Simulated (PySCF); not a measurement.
CH₉NOSi₂

```xyz
14

C    -2.2651   -0.4250   -0.0859
O    -0.8947   -0.6683   -0.0660
Si    0.2485    0.0647    0.8306
N     0.2423    1.7630    0.4883
Si    2.1890   -0.8594    0.0561
H    -2.4756    0.5614   -0.5070
H    -2.7384   -1.1859   -0.7082
H    -2.6881   -0.4722    0.9213
H    -0.1010   -0.1652    2.2542
H    -0.6184    2.2845    0.5534
H     1.0039    2.3322    0.8167
H     2.5830   -0.4805   -1.3043
H     2.2161   -2.3243    0.0903
H     3.2978   -0.4255    0.9183
```

Geometry: GFN2-xTB.

All numbers below come from PySCF 2.14.0, PBE0/pcSseg-1, SCF density, gas phase, non-relativistic.

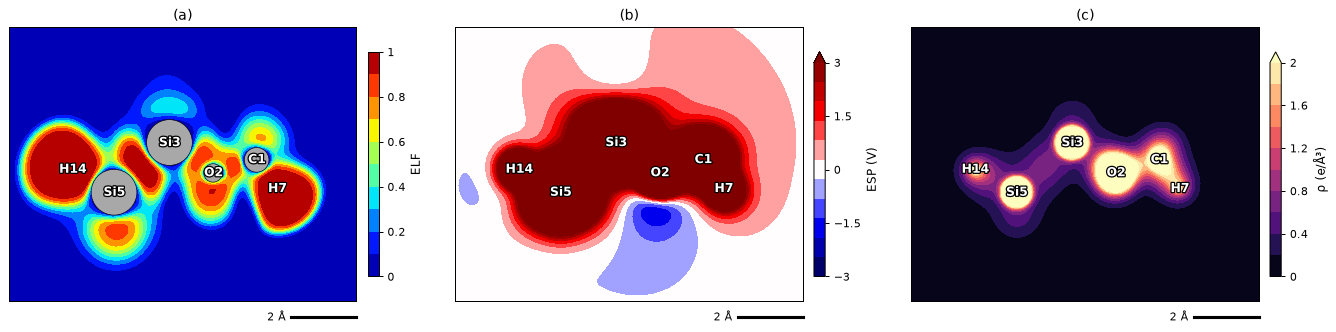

Figure 1. (a) ELF; (b) electrostatic potential; (c) total electron density on the plane of atoms C1, O2 and Si3. Grey discs cover the atomic cores in the ELF map.

Q: What do the fields say about this system?

A: The section cuts through C, O, Si and H sites. C–O (1.39 Å): the density is about 2.1 e/Å³ at the midpoint, with its minimum of 1.8 e/Å³ about 0.5 Å from C; the ELF peaks at about 0.90 between the atoms (a shared but strongly polarised pair). Si–O (1.63 Å): ρ is about 1.2 e/Å³ halfway; the ELF peaks at about 0.85 between the atoms (a polar covalent bond). Si–Si (2.28 Å): the density is about 0.72 e/Å³ at the midpoint; the ELF peaks at about 1 between the atoms: a covalent bond. C–H (1.09 Å): ρ is about 2 e/Å³ halfway; the ELF climbs to about 1 towards the hydrogen, as it does in any bond to H; an ordinary covalent bond to hydrogen. Si–H (1.47 Å): ρ is about 0.78 e/Å³ halfway; the ELF climbs to about 1 towards the hydrogen. The ELF also peaks beside O2, away from the bonds: lone-pair regions. In this plane, outside the dense part of the molecule, the potential is most negative (−1.8 V) near O2.

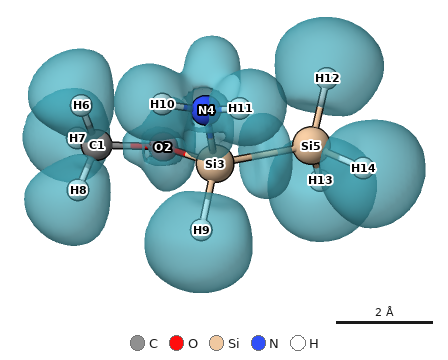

Figure 2. Isosurface of the electron localisation function at 0.75 (cyan), seen from one side. Core shells and regions of very low density are left out.

Q: Describe the localisation domains.

A: The ELF exceeds this value in one region between bonded Si–Si atoms (shared pairs), seven regions around hydrogen nuclei, one region on O in which the atom's valence shell and bonds are merged and one joined region spread over several atoms (H, N), in which their bonds and any lone pairs are merged.

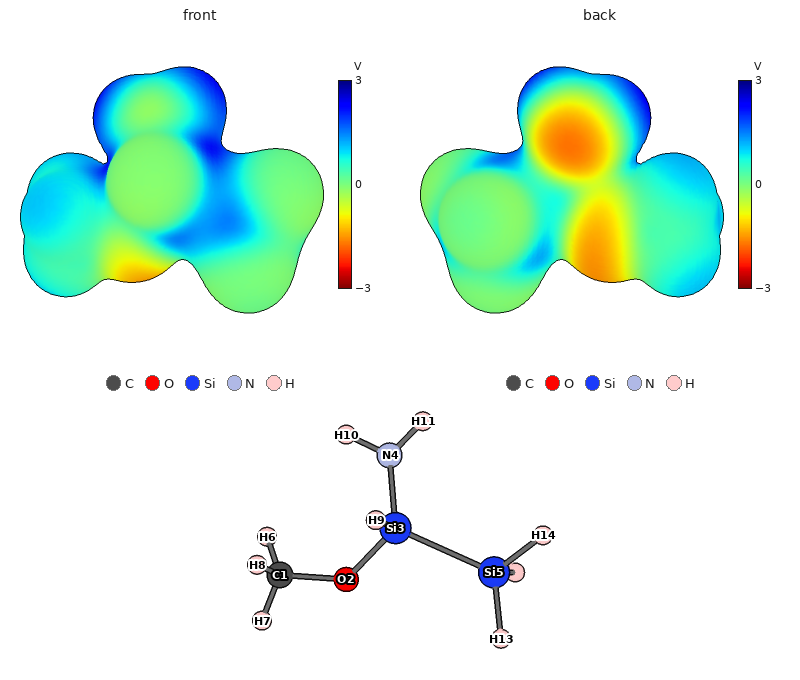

Figure 3. The molecular electrostatic potential painted on the density surface at 0.004 e/bohr³, seen from the front and from behind; red is negative and blue positive. The bare structure is drawn below in the same view.

Q: Which sites attract a positive test charge, and which a negative one?

A: A positive charge is drawn to the negative regions and a negative charge to the positive ones. The most negative region (about −1.7 V) lies over N4, the most positive (about +2.2 V) over Si3, H10 and H11. N4 is a likely acceptor of a hydrogen bond.

Timing: the PBE0/pcSseg-1 NMR shielding run behind this (14 atoms in its input) took 20 s of wall time on one thread of Arm Neoverse V1, with a peak memory of 0.67 GiB. The host was shared with other jobs, which can slow a run.
